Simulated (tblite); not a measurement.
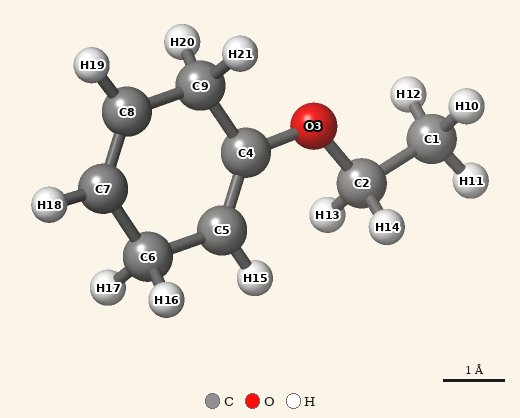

This is the input geometry for a relaxation of C8H12O. Style: ball-and-stick. Shown at a tilt.

All numbers below come from GFN2-xTB geometry optimisation, gas phase in tblite 0.8.0.

```xyz
21

C     3.5721   -0.0019   -0.0029
C     2.1480   -0.5527   -0.0583
O     1.2509    0.5327    0.0463
C    -0.1116    0.2738    0.0120
C    -0.6740   -0.9567   -0.0741
C    -2.1628   -1.1942   -0.1040
C    -2.9767    0.0613   -0.0003
C    -2.4289    1.2853    0.1099
C    -0.9463    1.5192    0.1269
H     3.7236    0.5552    0.9317
H     4.3000   -0.8037   -0.0710
H     3.7239    0.6999   -0.8245
H     2.0028   -1.0905   -0.9841
H     2.0123   -1.2423    0.7924
H    -0.0721   -1.8431   -0.1546
H    -2.4220   -1.8568    0.7422
H    -2.4184   -1.7073   -1.0282
H    -4.0594   -0.0587   -0.0058
H    -3.0785    2.1563    0.1847
H    -0.6918    2.1918   -0.6998
H    -0.7001    2.0492    1.0612
```

> What does the optimiser find from here?

The atom that moves furthest after the best rigid fit is H21 (0.066 Å). By element the largest moves are H 0.066 Å, C 0.053 Å, O 0.039 Å. Some distances before and after: C4–C5 1.356 → 1.327 Å, C7–C8 1.346 → 1.320 Å, O3–C4 1.387 → 1.368 Å, C2–H13 1.080 → 1.099 Å. Among the angles between lasting bonds that change: O3–C4–C9 112.9° → 110.1°, C1–C2–H14 108.2° → 110.3°, H16–C6–H17 108.2° → 106.1°. The energy falls by 0.100 eV in 38 geometry steps.

Final geometry:

```xyz
21

C     3.5342    0.0356    0.0011
C     2.1308   -0.5477   -0.0470
O     1.2136    0.5205    0.0433
C    -0.1251    0.2395    0.0205
C    -0.6742   -0.9642   -0.0800
C    -2.1554   -1.1933   -0.0984
C    -2.9440    0.0710    0.0064
C    -2.3966    1.2684    0.1063
C    -0.9226    1.5093    0.1274
H     3.6784    0.5778    0.9313
H     4.2693   -0.7611   -0.0669
H     3.6768    0.7256   -0.8257
H     1.9776   -1.0956   -0.9875
H     1.9783   -1.2455    0.7886
H    -0.0712   -1.8565   -0.1554
H    -2.4331   -1.8625    0.7265
H    -2.4339   -1.7176   -1.0220
H    -4.0196   -0.0425   -0.0041
H    -3.0148    2.1530    0.1794
H    -0.6383    2.1754   -0.6953
H    -0.6391    2.0271    1.0509
```

After the run, drawn alike:

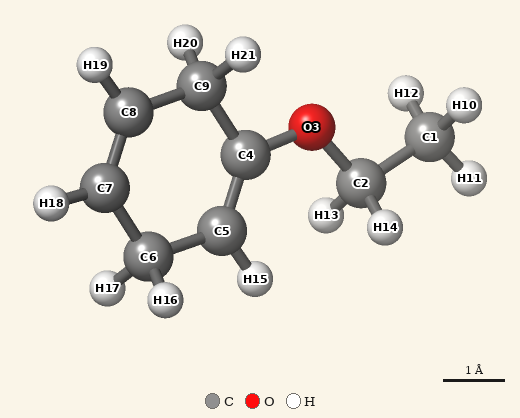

Time and hardware: the GFN2-xTB geometry optimisation behind this (21 atoms in its input) needed 0.9 s on one thread of Intel Xeon at 2.5 GHz, with a peak memory of 0.18 GiB. The host was shared, so the time is rough.
